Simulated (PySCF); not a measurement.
C₂H₄OS, SMILES `CS.[C-]#[O+]`.

Computed with PySCF, B3LYP/def2-TZVP, geometry: GFN2-xTB. The pair's geometry is semi-empirical, so its contact may be too short or too long. GFN2-xTB bond lengths at metals and heavier atoms can be off by up to 0.1 Å and shapes distorted, which carries into these values.

Cartesian coordinates (Å):

```
C1      -1.5531    0.9069    0.0719
S2      -0.7292   -0.7158    0.0642
H3      -0.9270    1.6192   -0.4566
H4      -1.6551    1.1962    1.1127
H5      -2.5323    0.8179   -0.3865
H6      -0.7570   -0.8825   -1.2563
C7       1.4324    0.4823   -0.3889
O8       2.2829    0.0459    0.2327
```

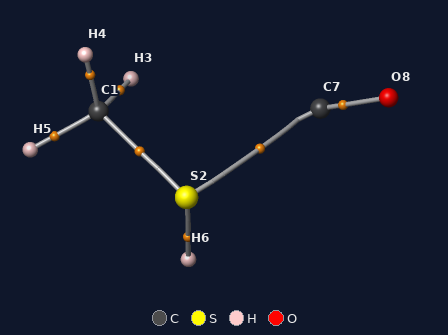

Molecular graph of the electron density (QTAIM): bond paths, bond critical points (orange), ring points (yellow, if any); weak paths are dashed.

How many critical points of each kind are there, and does the count close?

Answer. 8 nuclei, 7 bond, 0 ring and 0 cage critical points: 8 − 7 + 0 − 0 = 1, as the Poincaré–Hopf relation requires.

Tabulate density, Laplacian, ellipticity and energy density at the bond critical points (atomic units).

Answer.
```tsv
bond	length (Å)	ρ (a.u.)	∇²ρ (a.u.)	ε	H (a.u.)
C7–O8	1.140	0.493	+0.56	0.01	−0.921
C1–H3	1.086	0.285	−1.00	0.01	−0.290
C1–H5	1.085	0.285	−1.00	0.01	−0.290
C1–H4	1.085	0.284	−0.99	0.01	−0.289
S2–H6	1.331	0.223	−0.68	0.11	−0.220
C1–S2	1.820	0.179	−0.29	0.07	−0.121
S2–C7	2.513	0.042	+0.08	0.04	−0.004
```

What kind of interaction is C1–S2?

Answer. Shared-shell (covalent): ρ = 0.179, ∇²ρ = −0.29, H = −0.121 a.u.

Cost: the PySCF run behind this (8 atoms in its input) took 40 s of wall time on one thread of Intel Xeon at 2.5 GHz (Skylake/Cascade Lake). The host was shared, so the time is rough.
